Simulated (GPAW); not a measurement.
## 1 ML Fe on Mo(110), 3 substrate layers: one coupling from two orders, and a test

Aim: get Heisenberg couplings of 1 ML Fe on Mo(110), 3 substrate layers from the energies of collinear orders, with pencil and paper, and test them on an order left out of the fit.

Program: GPAW 26.7.0. Level of theory: PBE; plane waves with GPAW's PAW setups, scalar-relativistic. Results are calculated unless marked as measured.

## (1) Starting point

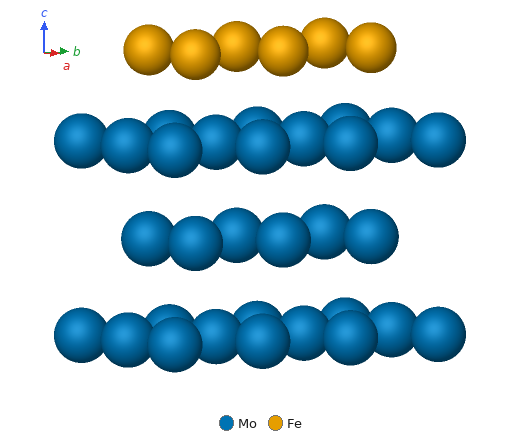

The starting structure, seen from the side, with the c axis up (molybdenum blue, iron orange). 2×3×1 cells are drawn. Some periodic images of atoms are drawn too.

The cell holds 4 atoms: 3 Mo and 1 Fe. Cell: a = 2.725 Å, b = 2.725 Å, c = 20.549 Å, α = 90.0°, β = 90.0°, γ = 109.5°. pseudomorphic film on the substrate's lattice, hard-sphere layer spacings, unrelaxed, 14 A of vacuum. Vacuum lies along c.

## (2) The parallel order

All energies count from this run.

order1.py reads:

```python
import json
import numpy as np
from ase import Atoms
from ase.parallel import paropen, parprint
from gpaw import GPAW

atoms = Atoms(['Mo', 'Mo', 'Mo', 'Fe'],
    cell=[[1.573415, -2.225145, 0.0],
         [1.573415, 2.225145, 0.0],
         [0.0, 0.0, 20.5485]],
    scaled_positions=[[0.0, 0.0, 0.340657],
         [0.5, 0.5, 0.448945],
         [0.0, 0.0, 0.557232],
         [0.5, 0.5, 0.659343]],
    pbc=True,
    magmoms=[0.0, 0.0, 0.0, 2.8])
atoms.calc = GPAW(mode={'name': 'pw', 'ecut': 500},
    xc='PBE',
    kpts={'size': (14, 14, 1), 'gamma': True},
    occupations={'name': 'fermi-dirac', 'width': 0.05},
    convergence={'density': 1e-05, 'energy': 1e-05},
    maxiter=250,
    symmetry={'tolerance': 1e-4},
    txt='order1.txt')
e = atoms.get_potential_energy(force_consistent=True)
res = {'free_energy': e, 'energy_sigma0': atoms.get_potential_energy(), 'fermi_energy': atoms.calc.get_fermi_level()}
res['moments'] = atoms.get_magnetic_moments().tolist()
res['total'] = atoms.get_magnetic_moment()
parprint('site moments (muB):', np.round(res['moments'], 3))
parprint(f"total moment: {res['total']:.3f} muB")
parprint(f'free energy: {e:.6f} eV')
atoms.calc.write('order1.gpw')
with paropen('results.json', 'w') as f:
    json.dump(res, f)
```

Run with:

```
$ OMP_NUM_THREADS=1 mpirun -n 4 gpaw python order1.py > order1.log
```

Numbers of over 12 decimals in the logs are rounded to 6 here.

Output:

```text
site moments (muB): [ 0.041  0.019 -0.062  2.722]
total moment: 2.824 muB
free energy: -40.250701 eV

--- order1.txt ---
Input parameters:
  mode=PW(ecut=500),
  convergence={'density': 1e-05, 'energy': 1e-05},
  kpts=MonkhorstPack(size=(14, 14, 1), gamma=True),
  maxiter=250,
  occupations=Occupations(name='fermi-dirac', width=0.05),
  symmetry=Symmetry(tolerance=0.0001),
  xc=XC(name='PBE')

[...]
|         21 |         0.775 |     1.000 |         1.896 |     1.000 |
[...]
|         30 |         4.093 |     0.000 |         4.187 |     0.000 |
|         31 |         4.220 |     0.000 |         4.393 |     0.000 |
|         32 |         4.383 |     0.000 |         4.413 |     0.000 |
|        ... |               |           |               |           |
|         35 |         4.943 |     0.000 |         4.948 |     0.000 |

No gap
No difference between direct/indirect transitions

[key lines of the parts left out:]
Free energy:     -40.250701
Converged in 29 steps
dipole moment: (-23.516182, 0.000000, 0.024252)  # |e|*Ang
Fermi level: 2.670
```

Elapsed: 2.1 min, on 4 MPI ranks of Arm Neoverse V2, shared host; peak memory 1.1 GiB.

Spin moment in the augmentation sphere by atom:

```
atom  spin moment in the augmentation sphere (μB)
 Mo1                                         0.04
 Mo2                                         0.02
 Mo3                                        -0.06
 Fe4                                         2.72
```

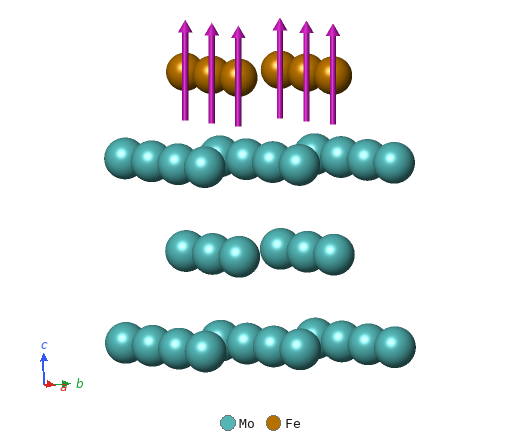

Spin moment in the augmentation sphere as arrows, the longest 2.72 μB. Up and down stand for the sign. Arrows give size and sign along the axis of quantisation, drawn up and down the page. 3×2×1 cells are drawn. Some periodic images of atoms are drawn too.

Read from the output:

- magnetization: 2.824 μB
- final state: ferromagnetic

After 29 cycles the largest moment stands at 2.72 μB.

## (3) The orders used for the fit

The other orders were run with the same settings, on meshes that hold the same points. Free energies (smearing 0.05 eV, its entropy term included) are divided by the number of Fe atoms; q is in fractions of the reciprocal vectors of the first run's cell.

```
              order  atoms     mesh  free energy (eV)  eV per Fe  largest moment (μB)
                F +      4  14×14×1          -40.2507   -40.2507                 2.72
AF q=(1/2,1/2,0) +-      8   7×14×1          -80.1780   -40.0890                 2.61
```

## (4) Counting neighbours

With E = −Σ J e_i·e_j over ordered pairs of unit vectors, turning a neighbour from parallel to opposed costs 2J a Fe atom. So an order lies 2 Σ n J over the parallel one, n being the opposed neighbours in each shell.

```
shell  distance (Å)  neighbours  opposed in AF q=(1/2,1/2,0) +-  opposed in AF q=(0,1/2,0) +-
   J1          2.73           4                               4                             2
   J2          3.15           2                               0                             2
```

Only J1 is kept.

## (5) Solving

```
2 × 4 × J1 = +161.71 meV    (AF q=(1/2,1/2,0) +-)
J1 = +20.21 meV
```

## (6) The test

The couplings now give the orders that were left out:

```
2 × 2 × (+20.21) = +80.84 meV    (AF q=(0,1/2,0) +-)
```

The runs themselves:

```
            order  atoms    mesh  free energy (eV)  eV per Fe  largest moment (μB)  over the parallel order (meV)  foretold (meV)
AF q=(0,1/2,0) +-      8  14×7×1          -80.4316   -40.2158                 2.70                         +34.89          +80.84
```

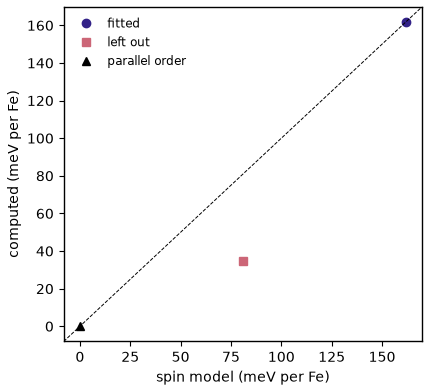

Computed energies of the orders against the model; the dashed line marks agreement.

## (7) One more shell

The miss asks for the next shell, which takes one more order into the fit and leaves none for a test.

```
2 × 4 × J1 = +161.71 meV    (AF q=(1/2,1/2,0) +-)
2 × 2 × J1 + 2 × 2 × J2 = +34.89 meV    (AF q=(0,1/2,0) +-)
J1 = +20.21 meV
J2 = -11.49 meV
```

## (8) Outcome

```yaml
j1_fe_fe_at_2p73_a: 20.2 meV
largest_miss_on_the_orders_left_out: 46 meV
j1_with_2_shells: 20.2 meV
j2_with_2_shells: -11.5 meV
```

The model misses the order left out by 46 meV, 28 % of the span of the orders, so it fails: these couplings alone don't describe the crystal. With the next shell added the couplings are J1 = +20.21 and J2 = -11.49 meV, untested. The first dropped shell that the test feels is J2 at 3.15 Å. The site moments spread by 4.1 % over the orders. In a metal couplings reach far, and the mesh was not tested. The couplings are effective ones: further shells with opposed neighbours are folded into them or show in the miss. No mean-field temperature is given: it needs a model that holds, an unfrustrated order and couplings in all three dimensions.

[Logs and program files are shortened in this print: banners, set-up blocks, solver, clock and traceback lines can be left out without a mark of their own.]

[Logs are printed without paths, hosts, clocks, repeated set-up lines and the standing remarks that a program may print on its own settings, such as how far it seeks lower states.]

[Hosts, paths, dates, database ids (printed as entryN), source tags and the programs' standing remarks are cut or masked in the printed files.]

[Where a cell is said to come from a database of computed structures, the database is the Materials Project.]
